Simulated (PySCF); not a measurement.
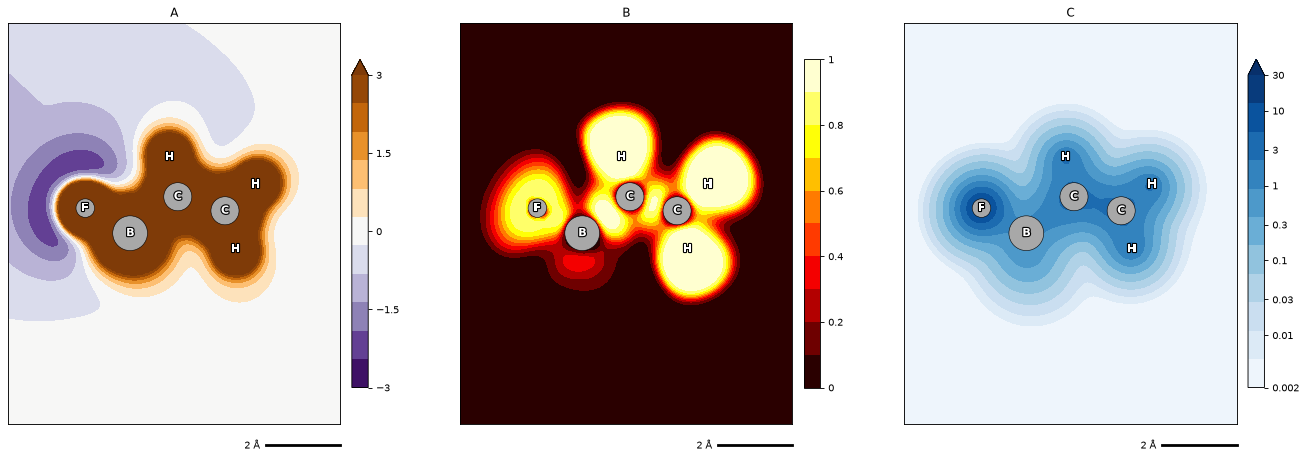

C4H7BFN: 3 fields on the plane of atoms H8, C1 and H9, with unlabelled colour scales. Grey discs cover the atomic cores.

Geometry: GFN2-xTB.

These are results of PySCF 2.14.0, PBE0/pcSseg-1, SCF density, gas phase, non-relativistic, not measurements.

### Which field does each panel show? The fields are: electron density, electron localisation function and electrostatic potential.

Panel A: electrostatic potential (strongly positive close to the atoms, with negative regions outside electron-rich atoms). Panel B: electron localisation function. Panel C: electron density. From the grid: C–C (1.32 Å): ρ at the midpoint is about 2.3 e/Å³; the ELF peaks at about 0.90 between the atoms: a short, multiple covalent bond. B–F (1.40 Å): the density is about 1.8 e/Å³ at the midpoint; the ELF peaks at about 0.85 between the atoms: a polar covalent bond.

Timing: the PBE0/pcSseg-1 NMR shielding run behind this (14 atoms in its input) needed 40 s of wall time on one thread of Arm Neoverse N1, with a peak memory of 0.71 GiB. The host was shared, so the time is rough.
